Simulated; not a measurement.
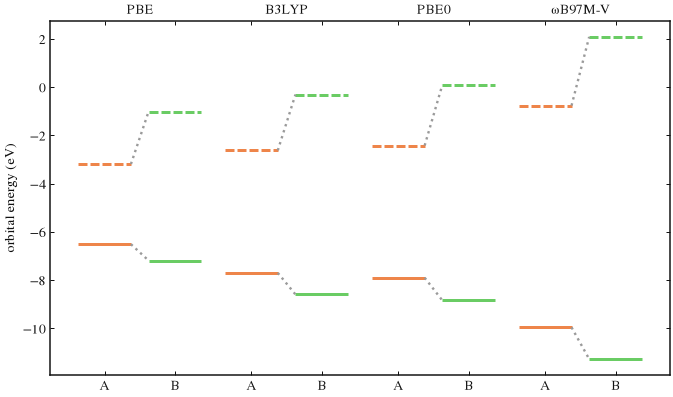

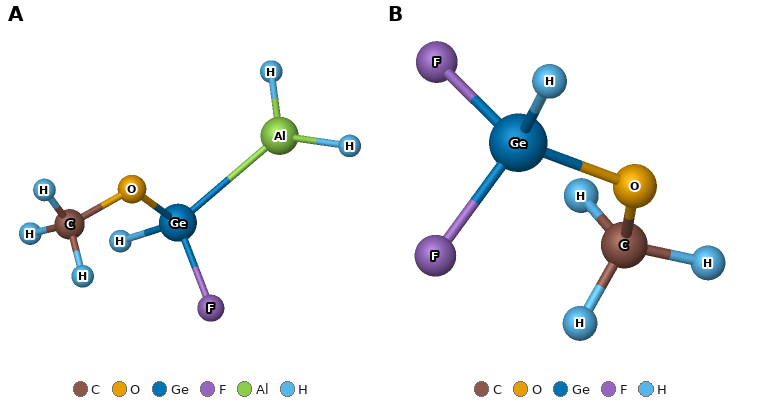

One change: A, CH₆AlFGeO (SMILES C[O][Ge@H]([F])[AlH2]), becomes B, CH₄F₂GeO (SMILES C[O][GeH]([F])[F]). AlH₂ on Ge is replaced by F. HOMO (solid) and LUMO (dashed) computed in def2-TZVPP at PBE0-D4/def2-TZVP geometries, both minima by their frequencies, gas phase. Empty levels above zero depend strongly on the basis.

What does the change do to HOMO and LUMO?

Answer. PBE: the HOMO falls by 0.68 eV, the LUMO rises by 2.17 eV, and the separation goes from 3.32 to 6.17 eV. B3LYP: the HOMO falls by 0.89 eV, the LUMO rises by 2.31 eV, and the separation goes from 5.08 to 8.28 eV. PBE0: the HOMO falls by 0.94 eV, the LUMO rises by 2.51 eV, and the separation goes from 5.48 to 8.93 eV. ωB97M-V: the HOMO falls by 1.31 eV, the LUMO rises by 2.85 eV, and the separation goes from 9.19 to 13.35 eV.

Do the functionals agree on the effect?

Answer. They agree on the direction for both levels; the HOMO shift lies between −1.31 and −0.68 eV and the LUMO shift between 2.17 and 2.85 eV, while the separations themselves differ by up to 7.2 eV between functionals.

Known limits of this run: one conformer of each flexible molecule.
